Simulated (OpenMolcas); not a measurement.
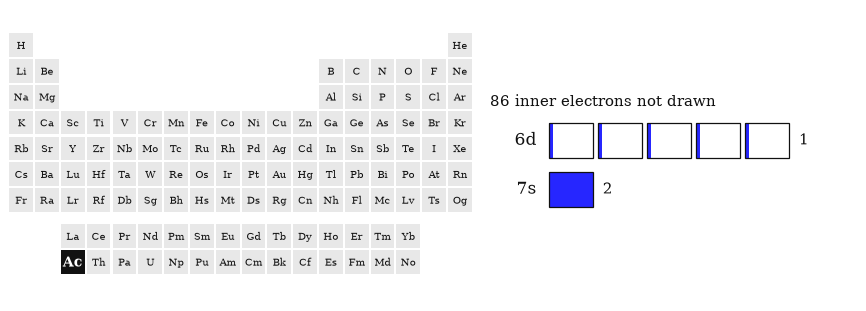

Left, the place of actinium in the periodic table; right, the outer shells of the leading configuration of the lowest level: a box for each of the 2l + 1 orbitals, shaded by the share of the shell that is filled, with the electron count at the right.

**Run report: Ac, multiconfigurational calculation (part 1 of 2)**

System: Ac.
Method: state-averaged CASSCF, active space 3 electrons in the shells 6d 7s, basis ANO-RCC-VTZP, DKH2 scalar Hamiltonian, spin-orbit coupling by RASSI with atomic mean-field integrals (OpenMolcas).

Key numbers:

- outcome: converged
- lowest level: 6d 7s² ²D₃/₂
- first excited level: 6d 7s² ²D₅/₂, 2,040 cm⁻¹ (measured: 2,231)
- energy of the lowest spin-free term: −25677.83356 hartree
- energy of the lowest spin-orbit level: −25677.83945 hartree
- largest spread among components of a term: 0.0 cm⁻¹
- hardware: 1 thread of Arm Neoverse V1, 24 GiB of memory available, shared host
- wall time: 25 s

Notes:

Against measured levels the run misses widely: 6d2 7s1 4F J = 3/2 comes out at 6,904 cm⁻¹ where 9,217 cm⁻¹ is measured. Without dynamic correlation the gaps between configurations can be off by an electronvolt or more. Limits: single d shell misplaces d against s configurations; only configurations of the active space are included; spin-free states above about 32,000 cm⁻¹ are left out of the spin-orbit step.

The input:
```
&GATEWAY
Coord
1

Ac 0.0 0.0 0.0
Basis=ANO-RCC-VTZP
Group=XYZ
NoMove
AngMom=0.0 0.0 0.0
AMFI
&SEWARD
&RASSCF
FileOrb=start.orb
Symmetry=1
Spin=4
nActEl=3 0 0
Inactive=21 22
Ras2=6 0
CIRoot=20 20 1
SDav=20
CIMx=300
Iter=120 100
PrWF=0.3
OrbListing=Nothing
MaxOrb=0
Atom
>>> COPY $Project.JobIph JOB001
&RASSCF
FileOrb=start.orb
Symmetry=1
Spin=2
nActEl=3 0 0
Inactive=21 22
Ras2=6 0
CIRoot=70 70 1
SDav=70
CIMx=300
Iter=120 100
PrWF=0.3
OrbListing=Nothing
MaxOrb=0
Atom
CIOnly
>>> COPY $Project.JobIph JOB002
&RASSI
NrOfJobIphs=2 20 30
1 2 3 4 5 6 7 8 9 10 11 12 13 14 15 16 17 18 19 20
1 2 3 4 5 6 7 8 9 10 11 12 13 14 15 16 17 18 19 20 21 22 23 24 25 26 27
28 29 30
IphNames
JOB001
JOB002
EJob
SpinOrbit
DIPRint=1.0
SOCoupling=1000.0
Subsets=2
MEES
Property=10
'ANGMOM' 1 'ANGMOM' 2 'ANGMOM' 3 'MLTPL  1' 1 'MLTPL  1' 2 'MLTPL  1' 3
'AMFI' 1 'AMFI' 2 'AMFI' 3 'MLTPL  2' 6
SOProperty=3
'ANGMOM' 1 'ANGMOM' 2 'ANGMOM' 3
```

The file start.orb holds starting orbitals from an earlier step. A driver script formed the levels outside the program, from RASSI's spin-orbit matrix and the active-space energies, averaged over the components of each term or state.

Launched with:
```bash
OMP_NUM_THREADS=1 MOLCAS_MEM=2252 MOLCAS_PROJECT=a pymolcas a.inp > a.log  # once for each step of the input, in one work folder
```

Log (extracts):
```
--- SEWARD ---
Basis set label: AC.ANO-RCC...9S8P6D4F2G1H.

      Electronic valence basis set:
      ------------------
      Associated Effective Charge  89.000000 au
      Associated Actual Charge     89.000000 au
      Nuclear Model: Point charge

      Shell  nPrim  nBasis  Cartesian Spherical Contaminant
         s      27       9        X
         p      24       8        X
         d      18       6                 X
         f      14       4                 X
         g       6       2                 X
         h       3       1                 X
                  Relativistic Douglas-Kroll-Hess integrals:
                    - DKH order of Hamiltonian: 2
                    - DKH order of Properties : 0
                  Atomic mean-field integrals
--- RASSCF ---
Wave function specifications:
      -----------------------------

      Number of closed shell electrons          86
      Number of electrons in active shells       3
      Max number of holes in RAS1 space          0
      Max nr of electrons in RAS3 space          0
      Number of inactive orbitals               43
      Number of active orbitals                  6
      Number of secondary orbitals              71
      Spin quantum number                      1.5
      State symmetry                             1
Orbital specifications:
      -----------------------

      Symmetry species                           1   2
                                                ag  au
      Frozen orbitals                            0   0
      Inactive orbitals                         21  22
      Active orbitals                            6   0
      RAS1 orbitals                              0   0
      RAS2 orbitals                              6   0
      RAS3 orbitals                              0   0
      Secondary orbitals                        30  41
      Deleted orbitals                           0   0
      Number of basis functions                 57  63
      Number of CSFs                            20
      Number of root(s) required                20
      Iter CI   SX   CI       RASSCF       Energy    max ROT     max BLB   max BLB  Level Ln srch  Step   QN
          iter iter root      energy       change     param      element    value   shift minimum  type update
 Nr of preliminary CI iterations:   1
      Total energies have been shifted. Add               -25000.00 au
        1   1    4    0  -677.75330597    0.00E+00  -7.13E-06   20  23 2 -1.65E-06   0.26   0.00    SX    NO
        2   1    4    0  -677.75330597   -5.46E-11  -3.91E-06   27  28 1  8.66E-07   0.26   0.00    SX    NO
        3   1    3    0  -677.75330597   -4.73E-11   2.10E-06   27  28 1  4.68E-07   0.26   0.00    SX    NO
        4   1    3    0  -677.75330597    2.55E-11  -1.15E-06   27  28 1  2.51E-07   0.26   0.00    SX    NO
      Convergence after  4 iterations
        5   1    3    0  -677.75330597   -1.82E-11  -1.15E-06   27  28 1  1.34E-07   0.26   0.00    SX    NO
      Natural orbitals and occupation numbers for root  1
      sym 1:   0.638324   0.638324   0.361676  -0.000000   0.361676   1.000000
      Natural orbitals and occupation numbers for root  2
      sym 1:   0.300524   0.699476  -0.000000   0.699476   0.300524   1.000000
      Natural orbitals and occupation numbers for root  3
      sym 1:   0.811617   0.188383  -0.000000   0.811617   0.188383   1.000000
::    RASSCF root number  1 Total energy: -25677.79891990
::    RASSCF root number  2 Total energy: -25677.79891990
::    RASSCF root number  3 Total energy: -25677.79891990
::    RASSCF root number  4 Total energy: -25677.79891990
::    RASSCF root number  5 Total energy: -25677.79891990
::    RASSCF root number  6 Total energy: -25677.79891990
::    RASSCF root number  7 Total energy: -25677.79891990
::    RASSCF root number  8 Total energy: -25677.77455095
::    RASSCF root number  9 Total energy: -25677.77455095
::    RASSCF root number 10 Total energy: -25677.77455095
::    RASSCF root number 11 Total energy: -25677.72231341
::    RASSCF root number 12 Total energy: -25677.72231341
::    RASSCF root number 13 Total energy: -25677.72231341
::    RASSCF root number 14 Total energy: -25677.72231341
::    RASSCF root number 15 Total energy: -25677.72231341
::    RASSCF root number 16 Total energy: -25677.72231341
::    RASSCF root number 17 Total energy: -25677.72231341
::    RASSCF root number 18 Total energy: -25677.69794447
::    RASSCF root number 19 Total energy: -25677.69794447
::    RASSCF root number 20 Total energy: -25677.69794447
--- RASSCF ---
Wave function specifications:
      -----------------------------

      Number of closed shell electrons          86
      Number of electrons in active shells       3
      Max number of holes in RAS1 space          0
      Max nr of electrons in RAS3 space          0
      Number of inactive orbitals               43
      Number of active orbitals                  6
      Number of secondary orbitals              71
      Spin quantum number                      0.5
      State symmetry                             1
Orbital specifications:
      -----------------------

      Symmetry species                           1   2
                                                ag  au
      Frozen orbitals                            0   0
      Inactive orbitals                         21  22
      Active orbitals                            6   0
      RAS1 orbitals                              0   0
      RAS2 orbitals                              6   0
      RAS3 orbitals                              0   0
      Secondary orbitals                        30  41
      Deleted orbitals                           0   0
      Number of basis functions                 57  63
      Number of CSFs                            70
      Number of root(s) required                70
      Iter CI   SX   CI       RASSCF       Energy    max ROT     max BLB   max BLB  Level Ln srch  Step   QN
          iter iter root      energy       change     param      element    value   shift minimum  type update
 Nr of preliminary CI iterations:   1
        1   1    0    0-25677.71183724    0.00E+00   0.00E+00   21  27 1 -7.11E-03*  0.00   0.00    SX    NO
      Natural orbitals and occupation numbers for root  1
      sym 1:   0.097817   0.054357   0.015613   0.932277   0.098371   1.801565
      Natural orbitals and occupation numbers for root  2
      sym 1:   0.097315   0.014098   0.057380   0.096308   0.934351   1.800548
      Natural orbitals and occupation numbers for root  3
      sym 1:   0.940441   0.067064   0.090339   0.094234   0.010384   1.797539
::    RASSCF root number  1 Total energy: -25677.83356486
::    RASSCF root number  2 Total energy: -25677.83356486
::    RASSCF root number  3 Total energy: -25677.83356486
::    RASSCF root number  4 Total energy: -25677.83356486
::    RASSCF root number  5 Total energy: -25677.83356486
::    RASSCF root number  6 Total energy: -25677.75714499
::    RASSCF root number  7 Total energy: -25677.75714499
::    RASSCF root number  8 Total energy: -25677.75714499
::    RASSCF root number  9 Total energy: -25677.75714499
::    RASSCF root number 10 Total energy: -25677.75714499
::    RASSCF root number 11 Total energy: -25677.75704793
::    RASSCF root number 12 Total energy: -25677.75704793
::    RASSCF root number 13 Total energy: -25677.75704793
::    RASSCF root number 14 Total energy: -25677.75534037
::    RASSCF root number 15 Total energy: -25677.75534037
::    RASSCF root number 16 Total energy: -25677.75534037
::    RASSCF root number 17 Total energy: -25677.75534037
::    RASSCF root number 18 Total energy: -25677.75534037
::    RASSCF root number 19 Total energy: -25677.75534037
::    RASSCF root number 20 Total energy: -25677.75534037
::    RASSCF root number 21 Total energy: -25677.75534037
::    RASSCF root number 22 Total energy: -25677.75534037
::    RASSCF root number 23 Total energy: -25677.75300254
::    RASSCF root number 24 Total energy: -25677.75300254
::    RASSCF root number 25 Total energy: -25677.75300254
::    RASSCF root number 26 Total energy: -25677.75300254
::    RASSCF root number 27 Total energy: -25677.75300254
::    RASSCF root number 28 Total energy: -25677.75300254
::    RASSCF root number 29 Total energy: -25677.75300254
::    RASSCF root number 30 Total energy: -25677.70020893
```

(Continued in part 2.)
